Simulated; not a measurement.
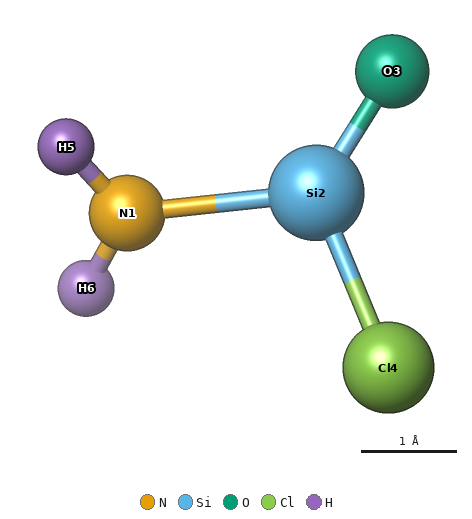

Fig. 1: The input geometry of run A (ball-and-stick view, seen on its broad side; atoms are numbered from 1 in the order of the input). Bond lengths as drawn: Cl–Si 2.02 Å, H–N 1.01 Å, N–Si 2.01 Å and O–Si 1.51 Å.

## What a change does: single-point calculation on SiNH2ClO

System: SiNH2ClO.
Method of run A: RKS PBE0-D4/def2-TZVP.

Text and figures count atoms from 1; the logs count them from 0 in places.

Input, run A:
```yaml
crystal:
  periodic: [false, false, false]
  atoms:
    - { symbol: "N", position_ang: [-0.263242, 0.831248, -0.165152] }
    - { symbol: Si, position_ang: [0.385608, -1.020842, 0.29199] }
    - { symbol: O, position_ang: [1.726495, -1.406402, 0.869654] }
    - { symbol: Cl, position_ang: [-1.106136, -2.304743, -0.167979] }
    - { symbol: H, position_ang: [-0.013247, 1.628379, 0.396308] }
    - { symbol: H, position_ang: [-0.850836, 1.039853, -0.953752] }
basis:
  gaussian: { orbitals: def2-TZVP }
hamiltonian:
  xc: pbe0
  dispersion: d4
output:
  forces: true
```

Launched with:
```bash
dft run input.yaml --threads 1 --pin off --max-ram 2560MiB --backend cpu --events-out ev --progress --plain --runs-dir out
```

Hardware: 1 thread of Arm Neoverse V2, 112 GiB of memory available, shared host.

Output (run A):
```
Engine: dft, aarch64-unknown-linux-gnu
Functional definition: PBE0
  parameter a = 0.25
  parameter kappa = 0.804
  parameter beta = 0.06672455060314922
  exchange = (1 - a)*pbe_x(kappa = kappa, mu = beta*pi^2/3) + a*exact_x
  correlation = pbe_c(beta = beta)
930 factors; their error is unknown
mean field evaluation 1: about -23949.3019 eV, gradient 8.3e1 eV
mean field evaluation 2: about -23889.1001 eV, gradient 1.8e2 eV
mean field evaluation 4: about -23961.4287 eV, gradient 1.8e1 eV
mean field evaluation 8: about -23962.0400 eV, gradient 1.8e-1 eV
mean field evaluation 16: about -23962.1177 eV, gradient 9.9e-5 eV
mean field -23962.11767410 eV, -880.5915824164 hartree, gradient 2.9e-5 eV, S^2 0.000000; 0 other end points of the search recorded, 0 dependent functions left out
the calculation of the forces begins
reference -23962.11770018 eV, -880.5915833750 hartree; 24, 24 occupied and 124, 124 virtual orbitals, 930 factors
Total energy: -23962.23427991 eV, -880.5958676011 hartree
Atom 0 at    -0.263242     0.831248    -0.165152 Å, force     1.447985    -4.164147     1.153330 eV/Å
Atom 1 at     0.385608    -1.020842     0.291990 Å, force    -1.677228     4.336963    -1.203088 eV/Å
Atom 2 at     1.726495    -1.406402     0.869654 Å, force    -0.189372     0.141788     0.043274 eV/Å
Atom 3 at    -1.106136    -2.304743    -0.167979 Å, force     0.228391     0.254034    -0.047855 eV/Å
Atom 4 at    -0.013247     1.628379     0.396308 Å, force     0.307260    -0.217000    -0.014828 eV/Å
Atom 5 at    -0.850836     1.039853    -0.953752 Å, force    -0.117035    -0.351638     0.069167 eV/Å
Dipole moment:    -0.624299     0.362618    -0.280757 e Å
```

The input of run B differs as follows (lines with − go, lines with + come):
```diff
-    - { symbol: Si, position_ang: [0.385608, -1.020842, 0.29199] }
-    - { symbol: O, position_ang: [1.726495, -1.406402, 0.869654] }
-    - { symbol: Cl, position_ang: [-1.106136, -2.304743, -0.167979] }
+    - { symbol: Si, position_ang: [0.203029, -0.499683, 0.163355] }
+    - { symbol: O, position_ang: [0.868405, -0.948783, 1.442384] }
+    - { symbol: Cl, position_ang: [-0.201059, -1.681283, -1.425925] }
```

Predict how the results change.

With the same method and basis, run B lies 2.0 kcal/mol lower. The largest force goes from 4.803 to 13.159 eV/Å.

Output (run B):
```
Engine: dft, aarch64-unknown-linux-gnu
Functional definition: PBE0
  parameter a = 0.25
  parameter kappa = 0.804
  parameter beta = 0.06672455060314922
  exchange = (1 - a)*pbe_x(kappa = kappa, mu = beta*pi^2/3) + a*exact_x
  correlation = pbe_c(beta = beta)
930 factors; their error is unknown
mean field evaluation 1: about -23949.8349 eV, gradient 8.4e1 eV
mean field evaluation 2: about -23904.7743 eV, gradient 1.6e2 eV
mean field evaluation 4: about -23961.9478 eV, gradient 9.8e0 eV
mean field evaluation 8: about -23962.1190 eV, gradient 2.1e-1 eV
mean field evaluation 16: about -23962.1982 eV, gradient 5.5e-5 eV
mean field -23962.19824454 eV, -880.5945433257 hartree, gradient 5.5e-5 eV, S^2 0.000000; 0 other end points of the search recorded, 0 dependent functions left out
the calculation of the forces begins
reference -23962.19826999 eV, -880.5945442607 hartree; 24, 24 occupied and 124, 124 virtual orbitals, 930 factors
Total energy: -23962.32296019 eV, -880.5991265412 hartree
Atom 0 at    -0.263242     0.831248    -0.165152 Å, force    -4.171825    11.976642    -3.005752 eV/Å
Atom 1 at     0.203029    -0.499683     0.163355 Å, force     4.249585   -12.048296     3.150641 eV/Å
Atom 2 at     0.868405    -0.948783     1.442384 Å, force     0.182238    -0.161728     0.079333 eV/Å
Atom 3 at    -0.201059    -1.681283    -1.425925 Å, force    -0.077341    -0.339617    -0.160576 eV/Å
Atom 4 at    -0.013247     1.628379     0.396308 Å, force    -0.254355     0.220669     0.001060 eV/Å
Atom 5 at    -0.850836     1.039853    -0.953752 Å, force     0.071699     0.352329    -0.064706 eV/Å
Dipole moment:    -0.467838     0.814480    -0.629155 e Å
```

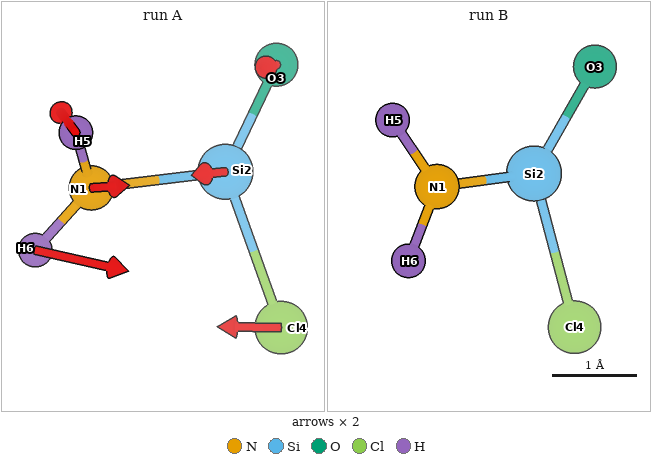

Fig. 2: The two input geometries at one scale (ball-and-stick view, seen at a tilt). The red arrows on the first give the shifts of the atoms after the best rigid fit, magnified 2 times. H6 moves most after the best rigid fit: 0.63 Å. Largest moves by element: H 0.63 Å, Cl 0.40 Å, O 0.39 Å, Si 0.29 Å, N 0.28 Å. Among the contacts that change: N1–Si2 2.015 → 1.448 Å.

The two runs side by side:

| quantity | run A | run B |
| --- | --- | --- |
| outcome | converged | converged |
| total energy (hartree) | −880.595868 | −880.599127 |
| largest force (eV/Å) | 4.803 | 13.159 |
| basis functions | 148 | 148 |
| wall time (shared host) | 4.6 s | 4.7 s |
